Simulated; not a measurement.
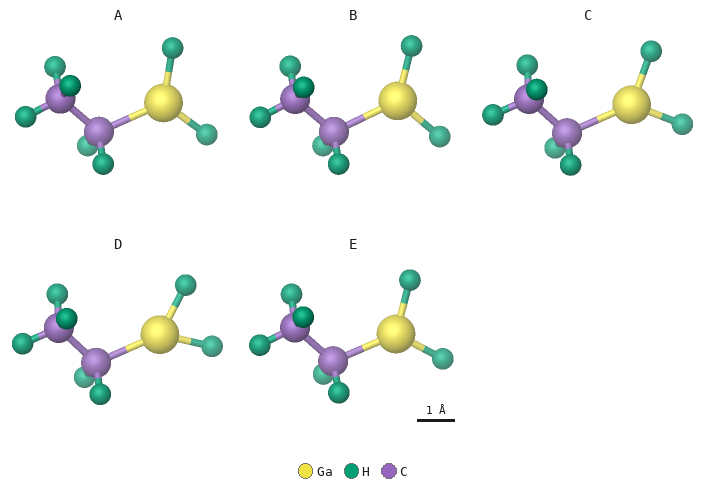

5 geometries from one relaxation of C₂H₇Ga, in shuffled order. The picture is a ball-and-stick view, seen at a tilt.

The run was meant to prepare an end point of a later path (reaction) calculation, from a guessed geometry; whether the relaxed structure still is that end point isn't judged here.

Method: RKS PBE0-D4/def2-mTZVP. Set-up: no spin polarisation; force threshold 0.03 eV/Å; at most 50 steps.

### Put them in the order of the run, from the start to the converged end.

D, C, E, B, A. They are steps 0, 1, 2, 3, 7, at +0.890 eV, +0.312 eV, +0.146 eV, +0.037 eV relative to the last. The largest move after the best rigid fit is that of an H atom, 0.50 Å. Largest moves by element: H 0.50 Å, Ga 0.12 Å, C 0.10 Å. Some distances before and after: Ga–H 1.555 → 1.580 Å, C–Ga 1.956 → 1.978 Å. Bond angles that change, for instance: H–Ga–H 76.9° → 118.9°, H–Ga–C 143.3° → 120.3°, H–Ga–C 139.8° → 120.7°. Over 7 geometry steps the energy falls by 0.890 eV. The largest force component goes from 1.8 to 0.0047 eV/Å.

Run time: the PBE0-D4/def2-mTZVP relaxation behind this (10 atoms in its input) took 20 s of wall time on 2 threads of Arm Neoverse V1, with a peak memory of 0.19 GiB. Command: `dft run input.yaml --threads 2 --pin off --max-ram 3072MiB --backend cpu --events-out ev --progress --plain --runs-dir out`. The host was shared, and the program was a development build.
